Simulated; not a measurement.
# SnW: what a guessed cell relaxes into, part 2 of 2

Aim: relax a trial structure of SnW and see where it ends.

DFT PBE, scalar-relativistic, plane waves, PAW. The steps go on from the part before.

## 4. Full relaxation

The end of the coarse run is made exact in the group found at a tolerance of 0.06 Å and reduced to its primitive cell.

Contents of input.yaml:

```yaml
crystal:
  lattice:
    - [3.3394030829, 0.0, 0.0]
    - [0.0, 3.3394030829, 0.0]
    - [0.0, 0.0, 3.3394030829]
  atoms:
    - { symbol: Sn, position: [0.0, 0.0, 0.0] }
    - { symbol: W, position: [0.5, 0.5, 0.5] }
basis:
  ecutwfc: 420
kpoints:
  mp_grid: { grid: [16, 16, 16] }
hamiltonian:
  xc: pbe
scf:
  occupations: { method: gaussian, width: 0.1 }
output:
  forces: true
  stress: true
  eigenvalues: true
  write_density: true
  write_potential: true
  elf: true
  volumetric_format: npy
relax:
  adjacent_minimum: "off"
  f_tol: 0.01
  max_steps: 80
  cell: { stress_tol: 0.05 }
```

Started as:

```bash
$ dft run input.yaml --threads 1 --pin off --max-ram 2560MiB --backend cpu --events-out ev --progress --plain --runs-dir out
```

What it wrote:

```text
Warning: RAYON_NUM_THREADS=1 ignored (pool sized by the plan → 1); use --threads N
Engine: dft, aarch64-unknown-linux-gnu
Pseudopotentials: kind: paw
Pseudopotential: Sn, paw, valence charge 14, recommended cutoff 420 eV (normal), Sn.paw
Pseudopotential: W, paw, valence charge 14, recommended cutoff 420 eV (normal), W.paw
Functional definition: PBE
  parameter kappa = 0.804
  parameter beta = 0.06672455060314922
  exchange = pbe_x(kappa = kappa, mu = beta*pi^2/3)
  correlation = pbe_c(beta = beta)
Crystal: 2 atoms, lattice volume = 37.240 Å³
Basis set: ecut = 420 eV, 739 PW (Γ), exchange–correlation on 48×48×48 points (8 copies of the dense FFT grid, shifted against one another)
Bands: 18, of which v1, the nominal top of the filled ones, is band 14 counted from 1 (13 counted from 0)
Symmetry: 48 space group operations
Space group: Pm-3m (ITA 221), of the structure as read, at distance tolerance 3.3e-5 Å
k-points: 165 of 4096
Non-local potential: Sn, projectors of the file, l = 0: 2, l = 1: 2, l = 2: 2, l = 3: 2
Non-local potential: W, projectors of the file, l = 0: 3, l = 1: 2, l = 2: 2, l = 3: 1
PAW form: soft (Blöchl's): semilocal exchange-correlation on the pseudo side does not see the compensation charge
PAW one-centre angular grid: Sn, 590 points (default); XC on 64 Gauss nodes
PAW one-centre angular grid: W, 590 points (default); XC on 64 Gauss nodes
Initial density: superposition of atomic densities (neutral atoms: chi_scale 0, normalization atom), corrected by the library's trained network
Initial wavefunctions: pseudopotential atomic-orbital guess
Functional: x = pbe(κ = 0.804, μ = 0.2195149727645171), c = pbe(β = 0.06672455060314922)
SCF iter   1: F=—  HF=-16407.454701 eV  |F-HF|=—  |Δ(HF+E_count)|=         —  Δρ=7.49e-3  dr2=2.86e-2  ethr=1.77e-3  ⟨swp⟩=5.6  Hψ=15418  notcnv=0
preconditioner: auto → none  [metal: Δε(μ)=0.012 eV  Ē_g=15.526 eV  σ=0.100 eV  W_gap=0.06  n_scr=6 (ndim 8)  ℏωp=27.2 eV  f_vac=0.000  D(μ)=2.83/eV (n_scr^D=26)  sad-step TF]
SCF iter   2: F=—  HF=-16407.452061 eV  |F-HF|=—  |Δ(HF+E_count)|=   2.64e-3  Δρ=4.88e-3  dr2=1.39e-2  ethr=1.02e-4  ⟨swp⟩=1.0  Hψ=4291  notcnv=0
SCF iter   3: F=—  HF=-16407.449206 eV  |F-HF|=—  |Δ(HF+E_count)|=   2.85e-3  Δρ=4.81e-4  dr2=2.78e-5  ethr=4.97e-5  ⟨swp⟩=2.0  Hψ=3569  notcnv=0  defer=1
SCF iter   4: F=—  HF=-16407.449218 eV  |F-HF|=—  |Δ(HF+E_count)|=   1.13e-5  Δρ=8.86e-5  dr2=3.17e-6  ethr=9.92e-8  ⟨swp⟩=2.4  Hψ=5206  notcnv=0  defer=1
SCF iter   5: F=—  HF=-16407.449217 eV  |F-HF|=—  |Δ(HF+E_count)|=   6.77e-7  Δρ=2.62e-5  dr2=2.04e-7  ethr=1.13e-8  ⟨swp⟩=2.0  Hψ=4574  notcnv=0  defer=1
SCF iter   6: F=-16407.449217 eV  HF=-16407.449217 eV  |F-HF|=4.00e-10  |Δ(HF+E_count)|=   1.26e-7  Δρ=2.85e-6  dr2=1.67e-9  ethr=3.57e-10  ⟨swp⟩=10.4  Hψ=20341  notcnv=0
SCF 1 converged in 6 iterations: F = -16407.449217 eV  dr2 = 1.67e-9
relax step   1: F+E_penalty+E_count = -16407.44921682 eV  Δ(F+E_penalty+E_count) = +0.000e0 eV  max|allowed force component| = 7.691e-30 eV/Å  Δτ_max = 0.0000 Å  P = -1.275 GPa  Ω = 37.240 Å³  (6 SCF iters, dr2 threshold 1.00e-7 eV, accepted)
Crystal: 2 atoms, lattice volume = 36.224 Å³
Initial density: handed on by an earlier stage of this run
Initial wavefunctions: those handed on with the density
iter 1 solved again at ethr=3.30e-6 eV; its pass at ethr=3.10e-3 eV (dr2=9.23e-4 eV) is discarded
SCF iter   1: F=—  HF=-16407.443362 eV  |F-HF|=—  |Δ(HF+E_count)|=         —  Δρ=1.17e-3  dr2=9.28e-4  ethr=3.30e-6  ⟨swp⟩=1.9  Hψ=17430  notcnv=0
preconditioner: auto → none  [metal: Δε(μ)=0.012 eV  Ē_g=15.606 eV  σ=0.100 eV  W_gap=0.07  n_scr=6 (ndim 8)  ℏωp=27.6 eV  f_vac=0.000  D(μ)=2.73/eV (n_scr^D=26)]
SCF iter   2: F=—  HF=-16407.443135 eV  |F-HF|=—  |Δ(HF+E_count)|=   2.27e-4  Δρ=4.49e-4  dr2=6.08e-5  ethr=3.30e-6  ⟨swp⟩=2.1  Hψ=3641  notcnv=0
SCF iter   3: F=—  HF=-16407.443126 eV  |F-HF|=—  |Δ(HF+E_count)|=   8.78e-6  Δρ=9.22e-5  dr2=1.43e-6  ethr=2.17e-7  ⟨swp⟩=2.2  Hψ=3892  notcnv=0
iter 4 did not close the SCF: its close was put off for the readings that it lacked (scf_convergence_deferred on its scf_iter line)
SCF iter   4: F=-16407.443127 eV  HF=-16407.443127 eV  |F-HF|=1.81e-8  |Δ(HF+E_count)|=   1.08e-6  Δρ=1.99e-5  dr2=8.21e-8  ethr=5.11e-9  ⟨swp⟩=2.1  Hψ=3950  notcnv=0
iter 5 did not close the SCF: its close was put off for the readings that it lacked (scf_convergence_deferred on its scf_iter line)
SCF iter   5: F=-16407.443127 eV  HF=-16407.443127 eV  |F-HF|=1.12e-9  |Δ(HF+E_count)|=   4.82e-8  Δρ=1.73e-6  dr2=1.03e-9  ethr=2.93e-10  ⟨swp⟩=2.1  Hψ=4418  notcnv=0
SCF iter   6: F=-16407.443127 eV  HF=-16407.443127 eV  |F-HF|=3.64e-12  |Δ(HF+E_count)|=  4.00e-10  Δρ=2.53e-7  dr2=1.32e-11  ethr=3.67e-12  ⟨swp⟩=5.6  Hψ=15969  notcnv=0
SCF 2 converged in 6 iterations: F = -16407.443127 eV  dr2 = 1.32e-11
relax step   2: F+E_penalty+E_count = -16407.44312693 eV  Δ(F+E_penalty+E_count) = +6.090e-3 eV  max|allowed force component| = 5.391e-30 eV/Å  Δτ_max = 0.0000 Å  P = +3.511 GPa  Ω = 36.224 Å³  energy of the carried Pulay correction = +5.812e-4 eV  (6 SCF iters, dr2 threshold 2.00e-7 eV, rejected (line search))
Crystal: 2 atoms, lattice volume = 36.964 Å³
iter 1 solved again at ethr=1.64e-6 eV; its pass at ethr=3.10e-3 eV (dr2=4.60e-4 eV) is discarded
SCF iter   1: F=—  HF=-16407.450660 eV  |F-HF|=—  |Δ(HF+E_count)|=         —  Δρ=8.85e-4  dr2=5.58e-4  ethr=1.64e-6  ⟨swp⟩=3.7  Hψ=19282  notcnv=0
preconditioner: auto → none  [metal: Δε(μ)=0.010 eV  Ē_g=15.517 eV  σ=0.100 eV  W_gap=0.06  n_scr=6 (ndim 8)  ℏωp=27.3 eV  f_vac=0.000  D(μ)=2.81/eV (n_scr^D=26)]
SCF iter   2: F=—  HF=-16407.450531 eV  |F-HF|=—  |Δ(HF+E_count)|=   1.30e-4  Δρ=3.33e-4  dr2=3.72e-5  ethr=1.64e-6  ⟨swp⟩=2.1  Hψ=3669  notcnv=0
SCF iter   3: F=—  HF=-16407.450522 eV  |F-HF|=—  |Δ(HF+E_count)|=   8.77e-6  Δρ=6.50e-5  dr2=7.66e-7  ethr=1.33e-7  ⟨swp⟩=2.3  Hψ=3937  notcnv=0
SCF iter   4: F=—  HF=-16407.450524 eV  |F-HF|=—  |Δ(HF+E_count)|=   1.98e-6  Δρ=1.51e-5  dr2=5.16e-8  ethr=2.74e-9  ⟨swp⟩=2.3  Hψ=4167  notcnv=0
SCF iter   5: F=—  HF=-16407.450524 eV  |F-HF|=—  |Δ(HF+E_count)|=   2.78e-8  Δρ=1.30e-6  dr2=6.37e-10  ethr=1.84e-10  ⟨swp⟩=2.0  Hψ=4239  notcnv=0
SCF iter   6: F=-16407.450524 eV  HF=-16407.450524 eV  |F-HF|=3.64e-12  |Δ(HF+E_count)|=  1.96e-10  Δρ=1.91e-7  dr2=9.66e-12  ethr=1.00e-12  ⟨swp⟩=5.5  Hψ=15861  notcnv=0
SCF 3 converged in 6 iterations: F = -16407.450524 eV  dr2 = 9.66e-12
relax step   3: F+E_penalty+E_count = -16407.45052379 eV  Δ(F+E_penalty+E_count) = -1.307e-3 eV  max|allowed force component| = 1.709e-30 eV/Å  Δτ_max = 0.0000 Å  P = -0.051 GPa  Ω = 36.964 Å³  energy of the carried Pulay correction = +1.564e-4 eV  (6 SCF iters, accepted)
Crystal: 2 atoms, lattice volume = 36.952 Å³
iter 1 solved again at ethr=3.18e-10 eV; its pass at ethr=3.10e-3 eV (dr2=8.90e-8 eV) is discarded
SCF iter   1: F=—  HF=-16407.450534 eV  |F-HF|=—  |Δ(HF+E_count)|=         —  Δρ=1.32e-5  dr2=1.22e-7  ethr=3.18e-10  ⟨swp⟩=3.1  Hψ=17247  notcnv=0
preconditioner: auto → none  [metal: Δε(μ)=0.013 eV  Ē_g=15.502 eV  σ=0.100 eV  W_gap=0.07  n_scr=6 (ndim 8)  ℏωp=27.3 eV  f_vac=0.000  D(μ)=2.80/eV (n_scr^D=26)]
SCF iter   2: F=—  HF=-16407.450532 eV  |F-HF|=—  |Δ(HF+E_count)|=   1.94e-6  Δρ=4.99e-6  dr2=8.00e-9  ethr=3.18e-10  ⟨swp⟩=2.0  Hψ=3756  notcnv=0
iter 3 did not close the SCF: its close was put off for the readings that it lacked (scf_convergence_deferred on its scf_iter line)
SCF iter   3: F=-16407.450532 eV  HF=-16407.450532 eV  |F-HF|=9.82e-11  |Δ(HF+E_count)|=   1.05e-9  Δρ=9.75e-7  dr2=1.80e-10  ethr=2.86e-11  ⟨swp⟩=2.3  Hψ=4008  notcnv=0
iter 4 did not close the SCF: its close was put off for the readings that it lacked (scf_convergence_deferred on its scf_iter line)
SCF iter   4: F=-16407.450532 eV  HF=-16407.450532 eV  |F-HF|=1.09e-11  |Δ(HF+E_count)|=  1.27e-10  Δρ=2.51e-7  dr2=1.37e-11  ethr=1.00e-12  ⟨swp⟩=2.1  Hψ=3870  notcnv=0
iter 5 did not close the SCF: its close was put off for the readings that it lacked (scf_convergence_deferred on its scf_iter line)
SCF iter   5: F=-16407.450532 eV  HF=-16407.450532 eV  |F-HF|=0.00e0  |Δ(HF+E_count)|=    0.00e0  Δρ=2.25e-8  dr2=1.83e-13  ethr=1.00e-12  ⟨swp⟩=1.0  Hψ=2970  notcnv=0
iter 6 did not close the SCF: its close was put off for the readings that it lacked (scf_convergence_deferred on its scf_iter line)
SCF iter   6: F=-16407.450532 eV  HF=-16407.450532 eV  |F-HF|=3.64e-12  |Δ(HF+E_count)|=    0.00e0  Δρ=3.10e-9  dr2=1.42e-15  ethr=1.00e-12  ⟨swp⟩=1.0  Hψ=2970  notcnv=0
SCF iter   7: F=-16407.450532 eV  HF=-16407.450532 eV  |F-HF|=7.28e-12  |Δ(HF+E_count)|=    0.00e0  Δρ=1.08e-9  dr2=8.22e-16  ethr=1.00e-12  ⟨swp⟩=3.3  Hψ=9049  notcnv=0
SCF 4 converged in 7 iterations: F = -16407.450532 eV  dr2 = 8.22e-16
relax step   4: F+E_penalty+E_count = -16407.45053195 eV  Δ(F+E_penalty+E_count) = -8.166e-6 eV  max|allowed force component| = 1.226e-29 eV/Å  Δτ_max = 0.0000 Å  P = -0.001 GPa  Ω = 36.952 Å³  energy of the carried Pulay correction = +1.628e-4 eV  (7 SCF iters, accepted)
Initial wavefunctions: pseudopotential atomic-orbital guess (no wavefunctions were taken with the density)
iter 1 solved again at ethr=1.36e-9 eV; its pass at ethr=3.10e-3 eV (dr2=3.81e-7 eV) is discarded
SCF iter   1: F=—  HF=-16407.450364 eV  |F-HF|=—  |Δ(HF+E_count)|=         —  Δρ=1.46e-5  dr2=1.16e-8  ethr=1.36e-9  ⟨swp⟩=4.1  Hψ=25131  notcnv=0
preconditioner: auto → none  [metal: Δε(μ)=0.013 eV  Ē_g=15.502 eV  σ=0.100 eV  W_gap=0.07  n_scr=6 (ndim 8)  ℏωp=27.3 eV  f_vac=0.000  D(μ)=2.81/eV (n_scr^D=26)]
SCF iter   2: F=—  HF=-16407.450363 eV  |F-HF|=—  |Δ(HF+E_count)|=   1.83e-6  Δρ=7.01e-6  dr2=2.52e-9  ethr=4.13e-11  ⟨swp⟩=2.0  Hψ=5049  notcnv=0
SCF iter   3: F=—  HF=-16407.450363 eV  |F-HF|=—  |Δ(HF+E_count)|=   3.57e-9  Δρ=1.09e-6  dr2=8.76e-11  ethr=8.99e-12  ⟨swp⟩=2.3  Hψ=4326  notcnv=0
iter 4 did not close the SCF: its close was put off for the readings that it lacked (scf_convergence_deferred on its scf_iter line)
SCF iter   4: F=-16407.450363 eV  HF=-16407.450363 eV  |F-HF|=0.00e0  |Δ(HF+E_count)|=  1.06e-10  Δρ=1.76e-7  dr2=4.54e-12  ethr=1.00e-12  ⟨swp⟩=2.2  Hψ=4070  notcnv=0
iter 5 did not close the SCF: its close was put off for the readings that it lacked (scf_convergence_deferred on its scf_iter line)
SCF iter   5: F=-16407.450363 eV  HF=-16407.450363 eV  |F-HF|=0.00e0  |Δ(HF+E_count)|=  3.64e-12  Δρ=3.29e-8  dr2=1.41e-13  ethr=1.00e-12  ⟨swp⟩=1.0  Hψ=2970  notcnv=0
iter 6 did not close the SCF: its close was put off for the readings that it lacked (scf_convergence_deferred on its scf_iter line)
SCF iter   6: F=-16407.450363 eV  HF=-16407.450363 eV  |F-HF|=3.64e-12  |Δ(HF+E_count)|=  3.64e-12  Δρ=2.65e-9  dr2=1.84e-15  ethr=1.00e-12  ⟨swp⟩=1.0  Hψ=2970  notcnv=0
iter 7 did not close the SCF: its close was put off for the readings that it lacked (scf_convergence_deferred on its scf_iter line)
SCF iter   7: F=-16407.450363 eV  HF=-16407.450363 eV  |F-HF|=7.28e-12  |Δ(HF+E_count)|=  3.64e-12  Δρ=4.01e-10  dr2=6.96e-17  ethr=1.00e-12  ⟨swp⟩=1.0  Hψ=2970  notcnv=0
SCF iter   8: F=-16407.450363 eV  HF=-16407.450363 eV  |F-HF|=3.64e-12  |Δ(HF+E_count)|=  7.28e-12  Δρ=7.22e-11  dr2=1.60e-18  ethr=1.00e-12  ⟨swp⟩=2.9  Hψ=7785  notcnv=0
SCF 5 converged in 8 iterations: F = -16407.450363 eV  dr2 = 1.60e-18
relax step   5: F+E_penalty+E_count = -16407.45036259 eV  Δ(F+E_penalty+E_count) = +1.694e-4 eV  max|allowed force component| = 4.240e-30 eV/Å  Δτ_max = 0.0000 Å  P = +0.001 GPa  Ω = 36.952 Å³  stress off target by 1.11e-3 GPa  SCF on the basis re-selected at this cell (its energy is not comparable with the rows above)  (8 SCF iters)
basis re-selected at this cell: Δ(F+E_penalty+E_count) = +1.694e-4 eV, ΔP = +0.002 GPa vs the last step (what re-selecting the basis moved, of the pressure what is left beyond the Pulay correction that the steps carried, after the strain that the cell walked since its last selection, with what the two solves' SCF thresholds leave and, on support functions, any second-order correction that the steps lacked; it is no measure of the basis error at this ecutwfc). This SCF's stress stands 1.11e-3 GPa from its target on what of the cell is left free (relax.cell.stress_tol is 5.00e-2 GPa) and its largest allowed force component is 4.24e-30 eV/Å (relax.f_tol is 1.00e-2 eV/Å): within both
SCF converged after 8 iterations
Free energy (F): -16407.450363 eV
Harris-Foulkes:  -16407.450363 eV  (|F-HF|=3.64e-12)
Internal energy: -16407.436338 eV  (E = F + TS)
E sigma→0 (E₀):  -16407.443350 eV
Entropy (-TS):   -0.014025 eV (-7.013 meV/atom)
Fermi energy:    18.021149 eV
--- Per-component energies (eV) ---
  E_band       = -121.548715
  E_kinetic    = 639.127028
  E_local      = -1253.891619  (includes V_loc(G=0)·N_el)
  E_nonlocal   = -28.930485
  E_hartree    = 671.780800
  E_xc         = -648.567095
  E_vxc        = -334.176195  (∫ρ·V_xc dr)
  E_paw        = -12703.270200  (= ΣΔE_a)
  E_vpaw       = -487.238974  (= ΣTr[D̂ρ^β])
  E_aug_tail   = -0.000071  (compensation charges beyond the density's cutoff)
  E_ewald      = -3083.684696
  E_smearing   = -0.014025  (= −TS)
  E_closure    = 0.000000  (closes the sum)
  Σ components = -16407.450363   (vs F -16407.450363, Δ=0.00e0)
--- Forces (eV/Å), atoms counted from 1 ---
  atom   1  Sn     0.00000000     0.00000000    -0.00000000
  atom   2  W     -0.00000000    -0.00000000     0.00000000
  max |Σ_I F_I| component: 8.35e-30 eV/Å
--- Stress (GPa, compression-positive) ---
        0.001109      -0.000000      -0.000000
       -0.000000       0.001109      -0.000000
       -0.000000      -0.000000       0.001109
  P = ⅓ Tr σ = 0.0011 GPa (0.011 kbar)
--- Band table (eV; the first three rows and the last of 165) ---
  k-point 0: bands = ["-55.8892", "-20.0905", "-20.0905", "-20.0905", "-3.3086", "-3.3086", "-3.1497", "-3.1497", "-3.1497", "6.2076", "15.3832", "15.3832", "19.1910", "19.1910", "19.1910", "20.4200", "20.4200", "20.4200"]
  k-point 1: bands = ["-55.8890", "-20.0958", "-20.0901", "-20.0901", "-3.3079", "-3.3018", "-3.1512", "-3.1512", "-3.1493", "6.2727", "15.3518", "15.3969", "18.8634", "18.8634", "19.1908", "20.1090", "20.8072", "20.8072"]
  k-point 2: bands = ["-55.8885", "-20.1109", "-20.0891", "-20.0891", "-3.3059", "-3.2823", "-3.1552", "-3.1552", "-3.1480", "6.4670", "15.2025", "15.4366", "18.3071", "18.3071", "19.1902", "19.5132", "21.5444", "21.5444"]
  k-point 164: bands = ["-55.8767", "-20.1985", "-20.1985", "-20.1985", "-3.2404", "-3.2404", "-3.2404", "-3.0225", "-3.0225", "13.0148", "13.0148", "13.0148", "14.3428", "20.7343", "20.7343", "21.0159", "21.0159", "21.0159"]
--- Relaxed structure (4 steps of the walk, 3 accepted, 1 SCFs on fresh bases) ---
  F+E_penalty+E_count = -16407.45036259 eV   max|allowed force component| = 4.240e-30 eV/Å   (the final SCF, on the basis selected at the relaxed cell)
  cell:  # Å, volume = 36.9525 Å³
    - [3.330794365952123, -9.930576275746685e-35, -3.009265538105056e-36]
    - [-5.115751414778595e-35, 3.330794365952123, 0.0]
    - [-3.009265538105056e-36, 0.0, 3.330794365952123]
  atoms:
    - { symbol: Sn, position: [-6.556647389227715e-48, 1.0927745648712858e-48, -5.463872824356429e-49] }
    - { symbol: W, position: [0.5, 0.5, 0.5] }
```

Run time: 28 s. Hardware: 1 thread of Arm Neoverse V2, shared host; peak memory 0.4 GiB.

The steps of the relaxation:

```csv
step,energy from step 1 (eV/cell),largest force component (eV/Å),pressure (GPa),volume (Å³)
1,0.0000,0.0000,-1.27,37.24
2,0.0061,0.0000,3.51,36.22
3,-0.0013,0.0000,-0.05,36.96
4,-0.0013,0.0000,0.00,36.95
5,-0.0011,0.0000,0.00,36.95
```

Step 1 is the start. Step 5 repeats the geometry before it on a plane-wave basis chosen anew for that cell, so its energy need not be comparable with the rows above. Step 2 was tried and not accepted.

|  | before | after | change |
| --- | --- | --- | --- |
| a (Å) | 3.339 | 3.331 | -0.3 % |
| b (Å) | 3.339 | 3.331 | -0.3 % |
| c (Å) | 3.339 | 3.331 | -0.3 % |
| volume (Å³/atom) | 18.62 | 18.48 | -0.8 % |
| shortest distance (Å) | 2.892 | 2.885 | -0.3 % |
| space group (0.01 Å) | Pm-3m | Pm-3m | same |

Forces and stress were held to the start's 48 operations: a distortion of lower symmetry was not tested.

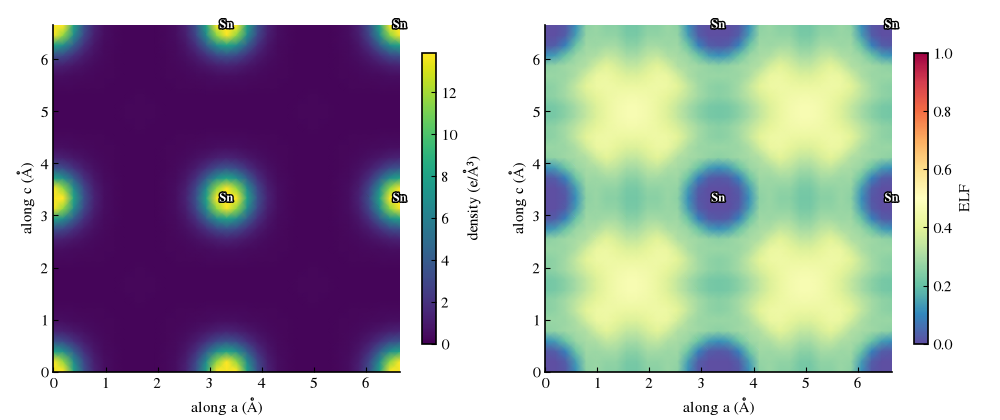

Density (left) and ELF (right) in a lattice plane of the grid's cell (edges 3.33 and 3.33 Å, at 0.000 of the third edge), which holds Sn. Only atoms in the plane are labelled; the density scale stops at 13.88 e/Å³. Both are smooth fields of the valence electrons: close to the nuclei they are not physical.

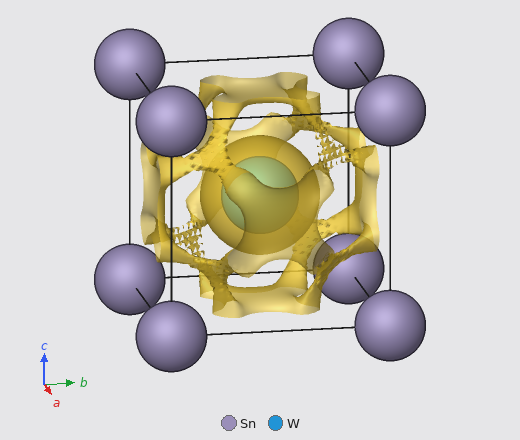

Surface of ELF = 0.41, drawn in one cell.

Maxima of ELF outside the ion cores: 0.47 between the atoms, 1.7 Å from W.

## 5. Changing settings: hubbard.sites [{species: W, l: d, u_eff: 4.0}], hubbard.double_counting fll, mixing.algorithm broyden, mixing.beta 0.2, mixing.ndim 16

Contents of input.yaml:

```yaml
crystal:
  lattice:
    - [3.330794366, 0.0, 0.0]
    - [0.0, 3.330794366, 0.0]
    - [0.0, 0.0, 3.330794366]
  atoms:
    - { symbol: Sn, position: [0.0, 0.0, 0.0] }
    - { symbol: W, position: [0.5, 0.5, 0.5] }
basis:
  ecutwfc: 420
kpoints:
  mp_grid: { grid: [16, 16, 16] }
hamiltonian:
  xc: pbe
  hubbard: { sites: [{ species: W, l: d, u_eff: 4.0 }], double_counting: fll }
scf:
  occupations: { method: gaussian, width: 0.1 }
  mixing: { algorithm: broyden, beta: 0.2, ndim: 16 }
output:
  forces: true
  eigenvalues: true
  stress: true
```

Started as:

```bash
$ dft run input.yaml --threads 1 --pin off --max-ram 2560MiB --backend cpu --events-out ev --progress --plain --runs-dir out
```

What it wrote, shortened:

```text
Warning: RAYON_NUM_THREADS=1 ignored (pool sized by the plan → 1); use --threads N
Sn: projections on atomic orbitals take those of the free atom [Kr] 4d10 5s2 5p2, of charge +0.00 (hamiltonian.pseudopotentials.projection_atoms); the dataset's partial waves leave at most 5.0e-6 of an orbital's norm unspanned inside its sphere
W: projections on atomic orbitals take those of the free atom [Kr 4d10 4f14] 5s2 5p6 5d4 6s2, of charge +0.00 (hamiltonian.pseudopotentials.projection_atoms); the dataset's partial waves leave at most 6.5e-5 of an orbital's norm unspanned inside its sphere
[...]
[... 4 set-up lines as earlier in the session ...]
[...]
Crystal: 2 atoms, lattice volume = 36.952 Å³
[...]
Stability not checked: this state was not tested for a lower state beside it, because the mixer in use, unlike msr1, does not test its closes by its own steps (another_mixer; see scf.mixing.algorithm and scf.lower_state_search)
Free energy (F): -16402.486007 eV
[...]
E sigma→0 (E₀):  -16402.479754 eV
Entropy (-TS):   -0.012505 eV (-6.253 meV/atom)
Fermi energy:    17.991352 eV
[...]
--- Forces (eV/Å), atoms counted from 1 ---
  atom   1  Sn    -0.00000000     0.00000000     0.00000000
  atom   2  W      0.00000000    -0.00000000    -0.00000000
[...]
--- Stress (GPa, compression-positive) ---
       -0.416500      -0.000000       0.000000
       -0.000000      -0.416500       0.000000
        0.000000       0.000000      -0.416500
  P = ⅓ Tr σ = -0.4165 GPa (-4.165 kbar)
--- Band table (eV; the first three rows and the last of 165) ---
  k-point 0: bands = ["-55.8396", "-20.0452", "-20.0452", "-20.0452", "-3.3373", "-3.3373", "-3.1767", "-3.1767", "-3.1767", "6.2014", "15.1061", "15.1061", "19.2278", "19.2278", "19.2278", "20.4124", "20.4124", "20.4124"]
[...]
Occupation matrices written to <dir>
```

It took 11 s on 1 thread of Arm Neoverse V2, shared host; peak memory 0.43 GiB.

```csv
run,ending,energy change,pressure (GPa),gap (eV),force (eV/Å),cycles,time
step 4,converged,0,0.0,0.00,0.00,-,28 s
variant,converged,+2.48 eV/atom (U changed: no physical gain or loss),-0.4,0.00,0.00,12,11 s
```

Changing the Hubbard U and mixing moves the energy by +2.48 eV/atom, and the pressure goes from 0.0 to -0.4 GPa. The U term adds an energy of its own, so the shift says nothing about which run is better.

## 6. Outcome

What follows sums up all 2 parts. Changes of volume or cell count from the first structure of part 1.

| quantity | value |
| --- | --- |
| symmetry at the end (tolerance 0.05 Å) | space group Pm-3m (No. 221) |
| conventional cell | a = 3.331 Å, b = 3.331 Å, c = 3.331 Å, α = 90.00°, β = 90.00°, γ = 90.00° |
| volume | 18.48 Å³/atom |
| energy over the elements, grey Sn | +0.80 eV/atom |
| gap on the mesh | none (metal) |

In words: The space group Pm-3m (No. 221) is kept, and the volume per atom shrinks by 20.2 % from the first guess. With a positive formation energy it can't be a ground state. No finished test with a distortion of lower symmetry is shown, so the end may be a saddle point. The runs treat W without spin-orbit coupling.
